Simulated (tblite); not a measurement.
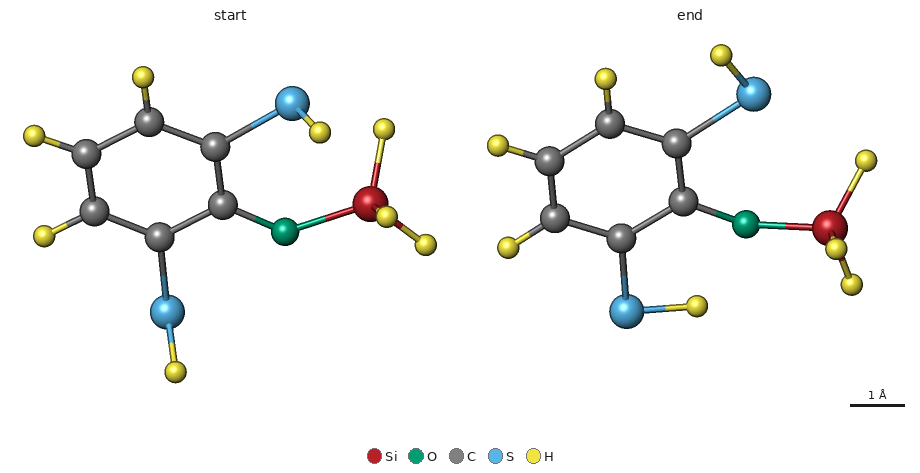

The structure of C₆H₈OS₂Si before (left) and after (right) a relaxation, at one scale.

Style: ball-and-stick. Shown from a free direction.

The calculation used tblite, GFN2-xTB geometry optimisation, gas phase. 

Question: What changed between the two?

Answer: The largest move after the best rigid fit is that of an H atom, 1.92 Å. By element the largest moves are H 1.92 Å, Si 0.46 Å, C 0.25 Å, S 0.22 Å, O 0.14 Å. Among the contacts that change: S–Si 2.844 → 3.195 Å, O–Si 1.722 → 1.632 Å, H–S 1.419 → 1.330 Å, H–S 1.399 → 1.334 Å. Among the angles between lasting bonds that change: C–S–H 114.8° → 95.1°, O–Si–H 112.6° → 97.5°, Si–O–C 128.2° → 138.5°. Among other motions, torsion angles change about C–S by about 90°, C–S by about 80°, C–O by about 30°. Over 162 geometry steps the energy falls by 27.8 kcal/mol.

Cost: the GFN2-xTB geometry optimisation behind this (18 atoms in its input) took 1.8 s on one thread of Arm Neoverse V1, with a peak memory of 0.18 GiB. The host was shared with other jobs.
